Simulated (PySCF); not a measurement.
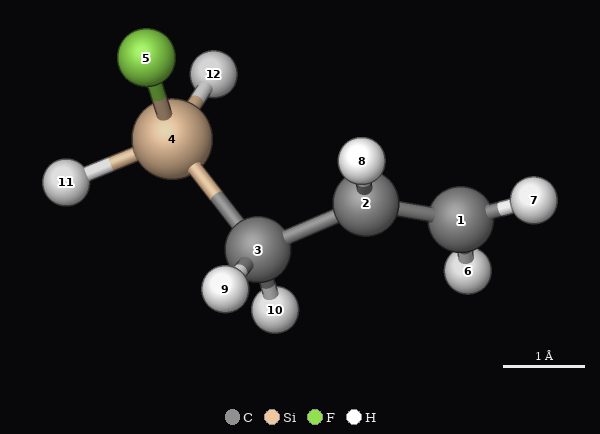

Fig. 1: The input geometry (ball-and-stick view, seen at a tilt; atoms are numbered from 1 in the order of the input). Bond lengths as drawn: C–C 1.32 to 1.54 Å, C–H 1.03 to 1.11 Å, C–Si 1.92 Å, F–Si 1.64 Å and H–Si 1.38 to 1.43 Å.

## C₃H₇FSi: NMR shielding calculation

System: C₃H₇FSi.
Method: GIAO PBE0/pcSseg-1 NMR shielding, non-relativistic, gas phase (PySCF 2.14.0).

The geometry comes from this level: GFN2-xTB, MD frame at 625 fs, 300 K. It belongs to a series of runs on one base structure; here: MD frame at 625 fs, 300 K. Figures and captions count atoms from 1; the log counts them from 0 in places.

The program's output:
```
coarse grid: 10312 points
cycle   1  E = -507.3714640562  dE =  2.839e-01  |g| = 6.183e-01  |ddm| = 2.977e+00
cycle   2  E = -507.3083516021  dE =  6.311e-02  |g| = 9.087e-01  |ddm| = 1.221e+00
cycle   3  E = -507.4440308733  dE = -1.357e-01  |g| = 7.444e-02  |ddm| = 7.509e-01
cycle   4  E = -507.4450831964  dE = -1.052e-03  |g| = 2.599e-02  |ddm| = 7.700e-02
cycle   5  E = -507.4452403654  dE = -1.572e-04  |g| = 4.925e-03  |ddm| = 2.488e-02
cycle   6  E = -507.4452447116  dE = -4.346e-06  |g| = 2.646e-03  |ddm| = 5.796e-03
final grid: 94760 points
cycle   7  E = -507.4801121131  dE = -1.406e-05  |g| = 7.215e-03  |ddm| = 1.713e-02
cycle   8  E = -507.4800950248  dE =  1.709e-05  |g| = 1.080e-02  |ddm| = 1.480e-02
cycle   9  E = -507.4801256425  dE = -3.062e-05  |g| = 1.371e-03  |ddm| = 8.982e-03
cycle  10  E = -507.4801261089  dE = -4.664e-07  |g| = 1.360e-04  |ddm| = 1.062e-03
cycle  11  E = -507.4801261132  dE = -4.228e-09  |g| = 3.768e-05  |ddm| = 1.381e-04
cycle  12  E = -507.4801261134  dE = -2.669e-10  |g| = 1.262e-05  |ddm| = 3.637e-05
```

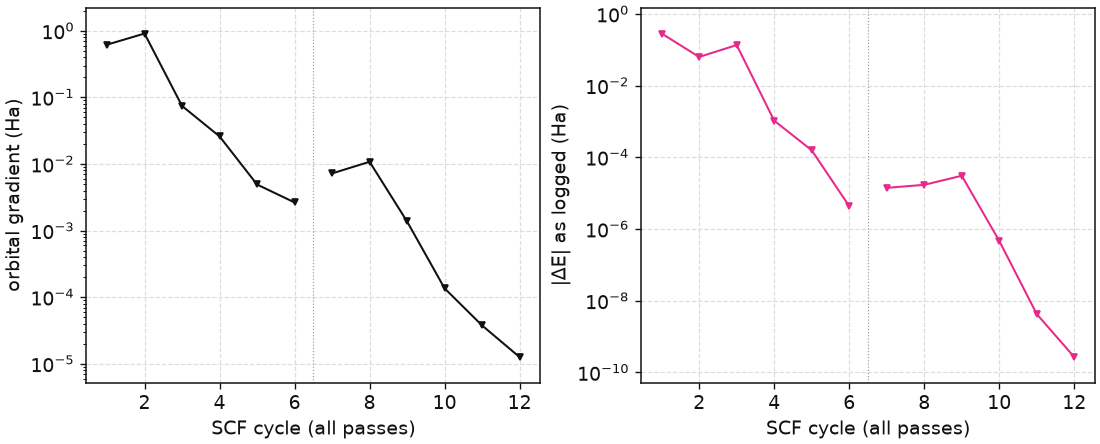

Fig. 2: Convergence of the self-consistent field: orbital gradient and size of the energy change against the SCF cycle. The dotted line marks the change from a coarse to the final integration grid. The first 6 cycles use a coarse grid, the final grid takes over at cycle 7, and the field converges after 12 cycles in all.

```
converged SCF energy = -507.4801261134

GIAO shielding tensors (ppm)
atom      isotropic    diamagn.    paramagn.     s11        s22        s33       span
  0 C       65.328     255.049    -189.721    -45.609     84.509    157.083    202.691
  1 C       39.042     257.687    -218.645    -84.207     43.928    157.405    241.612
  2 C      152.789     255.710    -102.920    138.069    151.217    169.081     31.012
  3 Si     333.902     876.007    -542.105    282.053    324.941    394.712    112.659
  4 F      405.173     469.686     -64.513    360.821    403.318    451.380     90.559
  5 H       26.126      31.757      -5.631     23.134     25.268     29.975      6.841
  6 H       26.916      32.614      -5.698     23.828     26.528     30.390      6.562
  7 H       24.755      32.142      -7.387     22.825     23.912     27.527      4.703
  8 H       28.625      28.929      -0.304     25.236     27.153     33.485      8.249
  9 H       30.062      31.839      -1.777     26.692     29.411     34.083      7.391
 10 H       26.479      27.111      -0.633     22.993     24.998     31.445      8.451
 11 H       27.391      29.617      -2.226     23.947     25.951     32.276      8.330
```

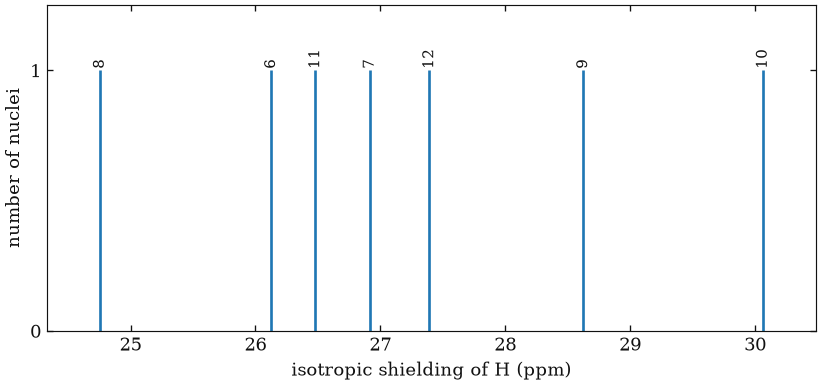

Fig. 3: Isotropic shieldings of the hydrogen nuclei in this fixed geometry, labelled by atom number; shielding grows to the right, so chemical shift grows to the left. The least shielded is H8 (24.8 ppm), the most shielded H10 (30.1 ppm).

This output came from the following input.

Input:
```
{"job": {"kind": "nmr", "xc": "PBE0", "basis": "pcSseg-1", "pop": false}, "charge": 0, "multiplicity": 1}
C      1.228700    -0.290000     0.260700
C      0.185800     0.032200     1.010600
C     -1.040500    -0.859200     1.271500
Si    -2.565000    -0.215700     0.294600
F     -2.856700     1.240300     0.985700
H      1.280200    -1.274100    -0.235300
H      2.117800     0.237700     0.240200
H      0.210900     0.967500     1.611400
H     -1.108800    -0.874300     2.379000
H     -0.814900    -1.862800     0.894300
H     -3.712700    -0.920600     0.788600
H     -2.489100     0.039900    -1.055000
```

The first line tells a small driver script what to run in PySCF; the rest is the geometry in Å.

Launch command:
```bash
OMP_NUM_THREADS=1 python <driver script> task.json out
```

Summary:

```csv
quantity,value
outcome,converged
total energy,−507.480126 hartree
HOMO,−7.37 eV
LUMO,−0.27 eV
dipole moment,2.17 D
"isotropic shielding, C",39.0 to 152.8 ppm
"isotropic shielding, Si",333.9 ppm
"isotropic shielding, F",405.2 ppm
"isotropic shielding, H",24.8 to 30.1 ppm
hardware,"1 CPU thread, shared host"
wall time,8.8 s
peak memory,0.62 GiB
```

Hardware used: one thread of Arm Neoverse V1. The machine was shared with other jobs.
